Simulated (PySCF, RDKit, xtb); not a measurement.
# Which structure has the formula CH4BF?

Task: start from the formula CH4BF, draw up candidate structures, narrow them down in stages, and characterise the one that lies lowest at 298.15 K.

Plan: many cheap relaxations first (GFN2-xTB), then density-functional screening, relaxation at PBE0-D4/def2-SVP, vibrations and a final energy. The numbers are computed, not measured.

1 further run of the same task is left out (set aside as unsound or not needed).

## (1) Candidates

All bonding patterns within simple valence rules are listed by program: one Lewis structure each, at most two rings and one unusual centre or charged pair. O–O, O–halogen and N–halogen bonds and N–N–N chains are not drawn. That gives 4 candidates.

```csv
label,SMILES,spin
c238,BCF,singlet
c321,CBF,singlet
c874,[BH3-][CH+]F,singlet
c926,[CH2+][BH2-]F,singlet
```

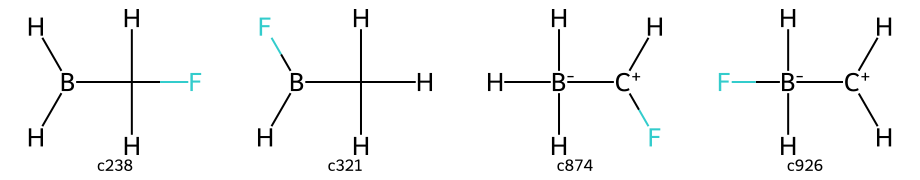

Structural formulas of the candidates.

Candidates are built by distance geometry, with a force field where one applies, in up to four conformers (letters a to d). 11 starts with atoms placed at random are added, to find patterns that the rules miss.

## (2) First filter: tight binding

All 15 starts are relaxed the same way. One of them, c321a (enumerated, embedded by distance geometry and UFF), in full:

Contents of start.xyz:

```xyz
7
c321a
C      0.517795    -2.118558     0.135828
B     -0.903552    -2.070241     0.871099
F     -2.139672    -1.821636     0.104317
H      0.346850    -2.095004    -0.968079
H      1.168110    -1.347617     0.475460
H      0.950543    -3.112478     0.364466
H     -0.987787    -2.086010     1.991464
```

The run is started by

```
$ xtb start.xyz --gfn 2 --opt
```

Output (excerpt; [...] marks lines left out):

```text
* xtb version 6.7.1
[...]
          :  # basis functions                  16          :
[...]
          :  # electrons                        18          :
[...]
          :  Hamiltonian                  GFN2-xTB          :
[...]
          :  net charge                          0          :
          :  unpaired electrons                  0          :
[...]
   *** convergence criteria satisfied after 12 iterations ***
[...]
   *** GEOMETRY OPTIMIZATION CONVERGED AFTER 7 ITERATIONS ***
[...]
   *** convergence criteria satisfied after 3 iterations ***
[...]
         ::                     SUMMARY                     ::
         :::::::::::::::::::::::::::::::::::::::::::::::::::::
         :: total energy             -10.186469782313 Eh    ::
         :: gradient norm              0.000576441433 Eh/a0 ::
         :: HOMO-LUMO gap              5.015431848069 eV    ::
         ::.................................................::
         :: SCC energy               -10.277649331758 Eh    ::
         :: -> isotropic ES            0.034741160056 Eh    ::
         :: -> anisotropic ES          0.002247321964 Eh    ::
         :: -> anisotropic XC         -0.000034749817 Eh    ::
         :: -> dispersion             -0.001843242214 Eh    ::
         :: repulsion energy           0.091179549445 Eh    ::
         :: add. restraining           0.000000000000 Eh    ::
         :: total charge               0.000000000000 e     ::
         :::::::::::::::::::::::::::::::::::::::::::::::::::::
[...]
         9        2.0000           -0.4235485             -11.5253 (HOMO)
        10                         -0.2392347              -6.5099 (LUMO)
[...]
          | TOTAL ENERGY              -10.186469782313 Eh   |
          | GRADIENT NORM               0.000576441433 Eh/α |
          | HOMO-LUMO GAP               5.015431848069 eV   |
           -------------------------------------------------
[...]
```

## (3) The minima found

15 of the 15 relaxations converged; the search merged 11 into others by its test of bonds and energy. 4 distinct structures remain:

```csv
label,start,SMILES after,spin,energy (kcal/mol),note
c321a,drawn and random,CBF,singlet,0.0,
c874a,drawn and random,BCF,singlet,39.7,bonds changed
c227,random,B=C.F,singlet,80.1,fell apart
c237,random,B.[CH]F,singlet,135.0,fell apart
```

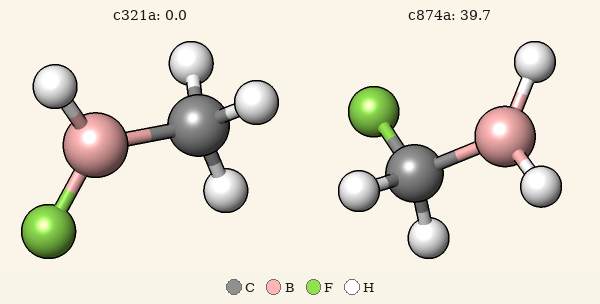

The 2 lowest minima that did not fall apart, with their GFN2-xTB energies in kcal/mol.

## (4) Single points on the low minima

A choice of the minima (the low ones first, few conformers of a pattern, up to a cap) and the lowest that fell apart get a single point at r2SCAN-D4/def2-SVP on the tight-binding geometry, and one at HF/STO-3G for comparison. Some singlets are also tried as triplets at the same geometry (label ending in t). The first, c321a:

Contents of run.py:

```python
from pyscf import gto, dft

mol = gto.M(
    atom=[
    ('C', (0.464159, -2.152160, 0.113654)),
    ('B', (-0.918243, -2.034375, 0.851808)),
    ('F', (-2.014583, -1.810154, 0.158357)),
    ('H', (0.372757, -2.108094, -0.967661)),
    ('H', (1.129131, -1.347574, 0.425551)),
    ('H', (0.974669, -3.076400, 0.377017)),
    ('H', (-1.055603, -2.122788, 2.015828)),
],
    basis='def2-svp',
    charge=0,
    verbose=3,
    max_memory=3720,
)

ks = dft.RKS(mol)
ks.xc = 'r2scan'
ks = ks.density_fit(auxbasis='def2-universal-jkfit')
ks.grids.level = 3
ks.max_cycle = 100
ks.conv_tol = 1e-09
ks.disp = 'd4'
ks.kernel()
if not ks.converged:
    ks = ks.newton().run(ks.mo_coeff, ks.mo_occ)

e_final = ks.e_tot
print('E(%s) = %.9f' % ('R2SCAN', e_final))
```

The run is started by

```
$ OMP_NUM_THREADS=2 python run.py
```

Output:

```text
<dir> SyntaxWarning: invalid escape sequence '\W'
  S = {(paw_set(r)[0], bool(re.search(r"spin_orbit\W+true|paw_fr", str((r.get("files") or {}).get("input") or "")) or re.search("(?i)spin.orbit\W+(value\W+)?(true|yes)|value\W+spin-orbit", json.dumps(r.get("inputs"), default=str)))) for r in records}
converged SCF energy = -165.042503487047
E(R2SCAN) = -165.042503487
```

Run time: 2.7 s. Hardware: 2 threads of Intel Xeon 6975P-C (Granite Rapids), shared host; peak memory 0.31 GiB.

Relative energies in kcal/mol, each column from its lowest structure that stays in one piece:

```csv
label,SMILES,spin,GFN2-xTB,HF/STO-3G,r2SCAN-D4/def2-SVP
c321a,CBF,singlet,0.0,0.0,0.0
c874a,BCF,singlet,39.7,58.1,63.6
c227,B=C.F,singlet,80.1,141.3,87.9
c321at,CBF,triplet,–,–,131.8
c874at,BCF,triplet,–,–,172.5
```

## (5) Third filter: density-functional geometries

3 candidates are relaxed at PBE0-D4/def2-SVP (chosen among the lowest in one piece, with other spins of them). The first, c321a:

Contents of run.py:

```python
from pyscf import gto, dft
from pyscf.geomopt.geometric_solver import kernel as optimise

mol = gto.Mole()
mol.atom = '''
C      0.464159    -2.152160     0.113654
B     -0.918243    -2.034375     0.851808
F     -2.014583    -1.810154     0.158357
H      0.372757    -2.108094    -0.967661
H      1.129131    -1.347574     0.425551
H      0.974669    -3.076400     0.377017
H     -1.055603    -2.122788     2.015828
'''
mol.verbose = 3
mol.max_memory = 3720
mol.charge = 0
mol.spin = 0
mol.basis = 'def2-svp'
mol.build()

mf = dft.RKS(mol, xc='pbe0')
mf = mf.density_fit(auxbasis='def2-universal-jkfit')
mf.conv_tol = 1e-09
mf.grids.level = 3
mf.max_cycle = 100
mf.disp = 'd4'
converged, mol_eq = optimise(mf, maxsteps=120, convergence_set='GAU_TIGHT')
print('converged:', converged)
print(mol_eq.tostring())

mf.reset(mol_eq)
mol = mol_eq
mf.kernel()
if not mf.converged:
    mf = mf.newton().run(mf.mo_coeff, mf.mo_occ)
e_final = mf.e_tot
print('E(%s) = %.9f' % ('PBE0', e_final))
```

The run is started by

```
$ OMP_NUM_THREADS=2 python run.py
```

Output:

```text
<dir> SyntaxWarning: invalid escape sequence '\W'
  S = {(paw_set(r)[0], bool(re.search(r"spin_orbit\W+true|paw_fr", str((r.get("files") or {}).get("input") or "")) or re.search("(?i)spin.orbit\W+(value\W+)?(true|yes)|value\W+spin-orbit", json.dumps(r.get("inputs"), default=str)))) for r in records}

#|     Arguments passed to driver run_optimizer():      |#
convergence_set           GAU_TIGHT
maxiter                   120
----------------------------------------------------------
Custom engine selected.
Bonds will be generated from interatomic distances less than 1.20 times sum of covalent radii
21 internal coordinates being used (instead of 21 Cartesians)
Internal coordinate system (atoms numbered from 1):
Distance 1-2
Distance 1-4
Distance 1-5
Distance 1-6
Distance 2-3
Distance 2-7
Angle 2-1-4
Angle 2-1-5
Angle 2-1-6
Angle 4-1-5
Angle 4-1-6
Angle 5-1-6
Angle 1-2-7
Angle 3-2-7
Out-of-Plane 2-1-3-7
Dihedral 4-1-2-3
Dihedral 4-1-2-7
Dihedral 5-1-2-3
Dihedral 5-1-2-7
Dihedral 6-1-2-3
Dihedral 6-1-2-7
Translation-X 1-7
Translation-Y 1-7
Translation-Z 1-7
Rotation-A 1-7
Rotation-B 1-7
Rotation-C 1-7
> ===== Optimization Info: ====
> Job type: Energy minimization
> Maximum number of optimization cycles: 120
> Initial / maximum trust radius (Angstrom): 0.100 / 0.300
> Convergence Criteria:
> Will converge when all 5 criteria are reached:
>  |Delta-E| < 1.00e-06
>  RMS-Grad  < 1.00e-05
>  Max-Grad  < 1.50e-05
>  RMS-Disp  < 4.00e-05
>  Max-Disp  < 6.00e-05
> === End Optimization Info ===

Geometry optimization cycle 1
Cartesian coordinates (Angstrom)
 Atom        New coordinates             dX        dY        dZ
   C   0.464159  -2.152160   0.113654    0.000000  0.000000  0.000000
   B  -0.918243  -2.034375   0.851808    0.000000  0.000000  0.000000
   F  -2.014583  -1.810154   0.158357    0.000000  0.000000  0.000000
   H   0.372757  -2.108094  -0.967661    0.000000  0.000000  0.000000
   H   1.129131  -1.347574   0.425551    0.000000  0.000000 -0.000000
   H   0.974669  -3.076400   0.377017   -0.000000  0.000000  0.000000
   H  -1.055603  -2.122788   2.015828    0.000000  0.000000  0.000000

WARN: Mole.unit (angstrom) is changed to Bohr

converged SCF energy = -164.951039421013
--------------- DFRKS_Scanner gradients ---------------
         x                y                z
0 C     0.0128373845    -0.0006800531    -0.0033176617
1 B    -0.0139303683    -0.0001635308     0.0166805199
2 F     0.0074448718    -0.0016645521     0.0047575439
3 H     0.0017244503    -0.0005452801     0.0095735462
4 H    -0.0052757386    -0.0072685481    -0.0045839925
5 H    -0.0040544917     0.0083294125    -0.0041159973
6 H     0.0013003566     0.0017116511    -0.0190563363
----------------------------------------------
cycle 1: E = -164.951039421  dE = -164.951  norm(grad) = 0.0373704
Step    0 : Gradient = 1.412e-02/2.173e-02 (rms/max) Energy = -164.9510394210
Hessian Eigenvalues: 2.30000e-02 2.63170e-02 5.00000e-02 ... 3.50204e-01 3.52713e-01 6.28174e-01

Geometry optimization cycle 2
Cartesian coordinates (Angstrom)
 Atom        New coordinates             dX        dY        dZ
   C   0.459693  -2.150549   0.107463   -0.004466  0.001611 -0.006191
   B  -0.913148  -2.027655   0.837835    0.005095  0.006720 -0.013973
   F  -2.022043  -1.799150   0.151370   -0.007460  0.011004 -0.006987
   H   0.371505  -2.106006  -0.988712   -0.001252  0.002088 -0.021051
   H   1.127759  -1.336219   0.439608   -0.001372  0.011355  0.014057
   H   0.967860  -3.087935   0.390933   -0.006809 -0.011535  0.013916
   H  -1.042781  -2.123221   2.040679    0.012822 -0.000433  0.024851
converged SCF energy = -164.952355028764
--------------- DFRKS_Scanner gradients ---------------
         x                y                z
0 C     0.0010377536     0.0001134211     0.0020411778
1 B    -0.0022870398     0.0003840753    -0.0008192195
2 F     0.0012598456    -0.0005135082     0.0007694969
3 H    -0.0003676789    -0.0000291846    -0.0005252511
4 H     0.0002041703     0.0002500490    -0.0006232705
5 H     0.0002048209    -0.0004254135    -0.0005929909
6 H    -0.0000192169    -0.0000293292    -0.0003132499
----------------------------------------------
cycle 2: E = -164.952355029  dE = -0.00131561  norm(grad) = 0.00391496
Step    1 : Displace = 1.832e-02/2.724e-02 (rms/max) Trust = 1.000e-01 (=) Grad = 1.480e-03/2.460e-03 (rms/max) E (change) = -164.9523550288 (-1.316e-03) Quality = 1.008
Hessian Eigenvalues: 2.29936e-02 2.63284e-02 4.98187e-02 ... 3.51018e-01 3.63826e-01 6.19802e-01

Geometry optimization cycle 3
Cartesian coordinates (Angstrom)
 Atom        New coordinates             dX        dY        dZ
   C   0.457103  -2.149571   0.104229   -0.002590  0.000978 -0.003234
   B  -0.911803  -2.024085   0.837687    0.001344  0.003570 -0.000147
   F  -2.023199  -1.789766   0.154430   -0.001156  0.009384  0.003060
   H   0.374813  -2.104793  -0.991759    0.003309  0.001213 -0.003046
   H   1.124331  -1.337305   0.443144   -0.003428 -0.001087  0.003535
   H   0.962609  -3.086133   0.394225   -0.005251  0.001802  0.003292
   H  -1.037558  -2.119664   2.042129    0.005223  0.003557  0.001449
converged SCF energy = -164.952381663694
--------------- DFRKS_Scanner gradients ---------------
         x                y                z
0 C     0.0002914348     0.0001832835     0.0010565944
1 B    -0.0004958021    -0.0000641447    -0.0005328826
2 F     0.0003972306    -0.0002512619     0.0000594927
[... 19 lines left out ...]
converged SCF energy = -164.95238573824
[... 24 lines left out ...]
converged SCF energy = -164.952385920209
[... 24 lines left out ...]
converged SCF energy = -164.952390501235
[... 24 lines left out ...]
converged SCF energy = -164.952392766605
[... 24 lines left out ...]
converged SCF energy = -164.952393226456
[... 25 lines left out ...]
converged SCF energy = -164.952394288613
[... 24 lines left out ...]
converged SCF energy = -164.952394744702
[... 24 lines left out ...]
converged SCF energy = -164.952395162678
[... 24 lines left out ...]
converged SCF energy = -164.952395590335
[... 24 lines left out ...]
converged SCF energy = -164.95239595065
[... 24 lines left out ...]
converged SCF energy = -164.952396118995
[... 24 lines left out ...]
converged SCF energy = -164.952396448002
[... 24 lines left out ...]
converged SCF energy = -164.952396753654
[... 24 lines left out ...]
converged SCF energy = -164.952397046021
[... 24 lines left out ...]
converged SCF energy = -164.952397236078
[... 24 lines left out ...]
converged SCF energy = -164.95239763522
[... 24 lines left out ...]
converged SCF energy = -164.952398436396
[... 24 lines left out ...]
converged SCF energy = -164.952399424522
[... 24 lines left out ...]
converged SCF energy = -164.952400607557
[... 24 lines left out ...]
converged SCF energy = -164.952402143779
[... 24 lines left out ...]
converged SCF energy = -164.952403851777
[... 24 lines left out ...]
converged SCF energy = -164.952404878361
[... 24 lines left out ...]
converged SCF energy = -164.952404987411
[... 24 lines left out ...]
converged SCF energy = -164.952405668518
[... 24 lines left out ...]
converged SCF energy = -164.952405706805
[... 24 lines left out ...]
converged SCF energy = -164.95240569925
[... 24 lines left out ...]
converged SCF energy = -164.95240577287
[... 24 lines left out ...]
converged SCF energy = -164.952405829763
[... 24 lines left out ...]
converged SCF energy = -164.952405861452
[... 24 lines left out ...]
converged SCF energy = -164.952405865461
[... 24 lines left out ...]
converged SCF energy = -164.952405863471
[... 24 lines left out ...]
converged SCF energy = -164.952405859158
[... 7 lines left out ...]
5 H    -0.0000441652     0.0000105900    -0.0000063017
6 H    -0.0000439917     0.0000111506    -0.0000057423
----------------------------------------------
cycle 35: E = -164.952405859  dE = 4.31316e-09  norm(grad) = 0.000124594
Step   34 : Displace = 4.167e-04/6.393e-04 (rms/max) Trust = 4.359e-04 (-) Grad = 3.549e-06/7.457e-06 (rms/max) E (change) = -164.9524058592 (+4.313e-09) Quality = -0.755
Hessian Eigenvalues: 1.48428e-04 1.71696e-03 2.37840e-03 ... 3.60518e-01 5.09801e-01 6.36461e-01

Geometry optimization cycle 36
Cartesian coordinates (Angstrom)
 Atom        New coordinates             dX        dY        dZ
   C   0.473351  -2.139623   0.120830    0.000037 -0.000020  0.000042
   B  -0.879399  -1.847626   0.835407    0.000103  0.000405 -0.000014
   F  -1.956134  -1.518164   0.135733    0.000169  0.000488 -0.000089
   H   0.429830  -2.044425  -0.973388    0.000157  0.000174  0.000055
   H   1.250309  -1.461009   0.513529    0.000346 -0.000492  0.000232
   H   0.815559  -3.155700   0.383315   -0.000500 -0.000246 -0.000123
   H  -1.023775  -1.902815   2.039714    0.000068  0.000633 -0.000009
converged SCF energy = -164.952405856903
--------------- DFRKS_Scanner gradients ---------------
         x                y                z
0 C    -0.0000463145     0.0000075149    -0.0000110236
1 B    -0.0000448151     0.0000128688    -0.0000071838
2 F    -0.0000432846     0.0000159891    -0.0000010359
3 H    -0.0000453855     0.0000110103    -0.0000067793
4 H    -0.0000450332     0.0000117901    -0.0000076165
5 H    -0.0000448345     0.0000115747    -0.0000062835
6 H    -0.0000443088     0.0000115826    -0.0000062345
----------------------------------------------
cycle 36: E = -164.952405857  dE = 2.25489e-09  norm(grad) = 0.000124301
Step   35 : Displace = 2.037e-04/3.120e-04 (rms/max) Trust = 2.084e-04 (-) Grad = 9.485e-07/1.617e-06 (rms/max) E (change) = -164.9524058569 (+2.255e-09) Quality = -1.031
Not rejecting step - energy change meets convergence criteria
Hessian Eigenvalues: 1.67177e-04 1.73971e-03 2.37824e-03 ... 3.61099e-01 4.98507e-01 6.23002e-01

Geometry optimization cycle 37
Cartesian coordinates (Angstrom)
 Atom        New coordinates             dX        dY        dZ
   C   0.473367  -2.139632   0.120845    0.000015 -0.000010  0.000015
   B  -0.879350  -1.847440   0.835405    0.000049  0.000186 -0.000002
   F  -1.956064  -1.517953   0.135705    0.000070  0.000211 -0.000027
   H   0.429895  -2.044341  -0.973366    0.000065  0.000085  0.000021
   H   1.250475  -1.461245   0.513631    0.000166 -0.000236  0.000102
   H   0.815323  -3.155819   0.383243   -0.000236 -0.000119 -0.000072
   H  -1.023731  -1.902521   2.039716    0.000044  0.000294  0.000001
converged SCF energy = -164.952405856835
--------------- DFRKS_Scanner gradients ---------------
         x                y                z
0 C    -0.0000466359     0.0000077278    -0.0000106240
1 B    -0.0000415859     0.0000123694    -0.0000051032
2 F    -0.0000457837     0.0000166815    -0.0000026318
3 H    -0.0000453415     0.0000109815    -0.0000069851
4 H    -0.0000452556     0.0000116233    -0.0000076731
5 H    -0.0000447418     0.0000115098    -0.0000064171
6 H    -0.0000445936     0.0000115984    -0.0000068197
----------------------------------------------
cycle 37: E = -164.952405857  dE = 6.76721e-11  norm(grad) = 0.000124297
Step   36 : Displace = 1.015e-04/1.562e-04 (rms/max) Trust = 1.019e-04 (-) Grad = 1.169e-06/2.299e-06 (rms/max) E (change) = -164.9524058568 (+6.767e-11) Quality = -0.077
Hessian Eigenvalues: 9.26691e-05 1.76762e-03 2.37469e-03 ... 3.61076e-01 5.41456e-01 6.89541e-01

Geometry optimization cycle 38
Cartesian coordinates (Angstrom)
 Atom        New coordinates             dX        dY        dZ
   C   0.473373  -2.139638   0.120851    0.000006 -0.000005  0.000006
   B  -0.879329  -1.847352   0.835403    0.000021  0.000088 -0.000002
   F  -1.956033  -1.517856   0.135696    0.000031  0.000097 -0.000009
   H   0.429925  -2.044300  -0.973357    0.000030  0.000040  0.000009
   H   1.250557  -1.461362   0.513679    0.000082 -0.000117  0.000048
   H   0.815205  -3.155877   0.383206   -0.000118 -0.000059 -0.000038
   H  -1.023707  -1.902381   2.039717    0.000025  0.000140  0.000002
converged SCF energy = -164.952405856499
--------------- DFRKS_Scanner gradients ---------------
         x                y                z
0 C    -0.0000473373     0.0000076873    -0.0000102709
1 B    -0.0000372730     0.0000108992    -0.0000030444
2 F    -0.0000487227     0.0000176273    -0.0000043555
3 H    -0.0000452597     0.0000108415    -0.0000067688
4 H    -0.0000453060     0.0000114323    -0.0000077817
5 H    -0.0000450455     0.0000122888    -0.0000066914
6 H    -0.0000449770     0.0000117825    -0.0000073672
----------------------------------------------
cycle 38: E = -164.952405856  dE = 3.35916e-10  norm(grad) = 0.000124591
Step   37 : Displace = 5.084e-05/7.824e-05 (rms/max) Trust = 5.077e-05 (-) Grad = 3.449e-06/7.247e-06 (rms/max) E (change) = -164.9524058565 (+3.359e-10) Quality = -0.786
Eigenvalues below 1.0000e-05 (1.3011e-06) - returning guess
Hessian Eigenvalues: 2.30000e-02 2.63170e-02 5.00000e-02 ... 3.32647e-01 3.37693e-01 6.05353e-01

Geometry optimization cycle 39
Cartesian coordinates (Angstrom)
 Atom        New coordinates             dX        dY        dZ
   C   0.473373  -2.139640   0.120851    0.000000 -0.000003 -0.000000
   B  -0.879331  -1.847346   0.835399   -0.000003  0.000006 -0.000004
   F  -1.956037  -1.517855   0.135700   -0.000004  0.000001  0.000004
   H   0.429930  -2.044297  -0.973358    0.000005  0.000004 -0.000000
   H   1.250563  -1.461373   0.513686    0.000006 -0.000012  0.000007
   H   0.815195  -3.155886   0.383201   -0.000010 -0.000008 -0.000004
   H  -1.023702  -1.902369   2.039716    0.000005  0.000012 -0.000001
converged SCF energy = -164.952405857701
--------------- DFRKS_Scanner gradients ---------------
         x                y                z
0 C    -0.0000460088     0.0000069640    -0.0000102680
1 B    -0.0000453644     0.0000134385    -0.0000086938
2 F    -0.0000436323     0.0000159438    -0.0000000383
3 H    -0.0000455420     0.0000110237    -0.0000070586
4 H    -0.0000442489     0.0000121495    -0.0000073858
5 H    -0.0000445567     0.0000114266    -0.0000064735
6 H    -0.0000445733     0.0000115900    -0.0000063289
----------------------------------------------
cycle 39: E = -164.952405858  dE = -1.20144e-09  norm(grad) = 0.000124368
Step   38 : Displace = 7.864e-06/1.190e-05 (rms/max) Trust = 2.538e-05 (-) Grad = 1.482e-06/3.044e-06 (rms/max) E (change) = -164.9524058577 (-1.201e-09) Quality = 20.946
Hessian Eigenvalues: 2.30000e-02 2.63170e-02 5.00000e-02 ... 3.32647e-01 3.37693e-01 6.05353e-01
Converged! =D

converged: True
C           0.47337323       -2.13964046        0.12085100
B          -0.87933126       -1.84734639        0.83539909
F          -1.95603688       -1.51785467        0.13570008
H           0.42993043       -2.04429663       -0.97335756
H           1.25056288       -1.46137326        0.51368600
H           0.81519546       -3.15588593        0.38320116
H          -1.02370170       -1.90236856        2.03971615
converged SCF energy = -164.95240585768
E(PBE0) = -164.952405858
```

Run time: 65 s. Hardware: 2 threads of Intel Xeon 6975P-C (Granite Rapids), shared host; peak memory 0.63 GiB.

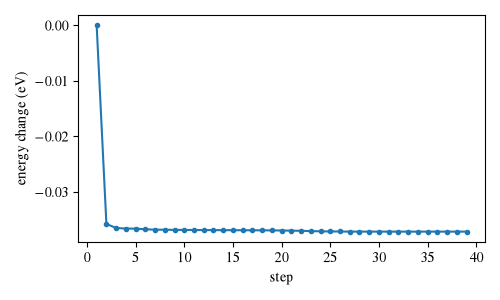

Energy along the run, all evaluated steps.

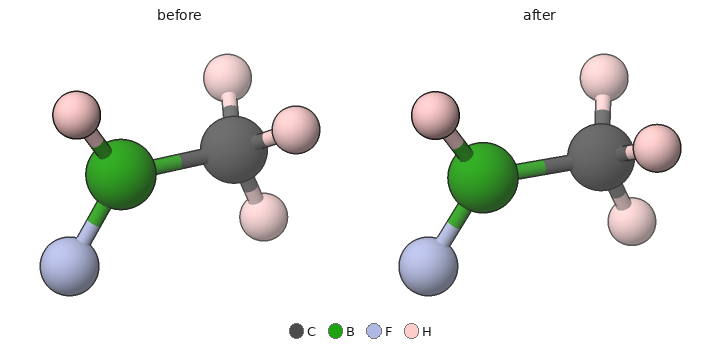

Before and after, at one scale.

After the run. Bond lengths: C1–B2 1.558 Å, B2–F3 1.326 Å, C1–H4 1.099 Å, C1–H5 1.104 Å, C1–H6 1.104 Å, B2–H7 1.214 Å. Angles: C1–B2–F3 120.7°, C1–B2–H7 123.4°, F3–B2–H7 116.0°, B2–C1–H4 114.0°, B2–C1–H5 109.4°, B2–C1–H6 109.4°, H4–C1–H5 109.2°, H4–C1–H6 109.2°, H5–C1–H6 105.3°.

[end of part 1 of 3]
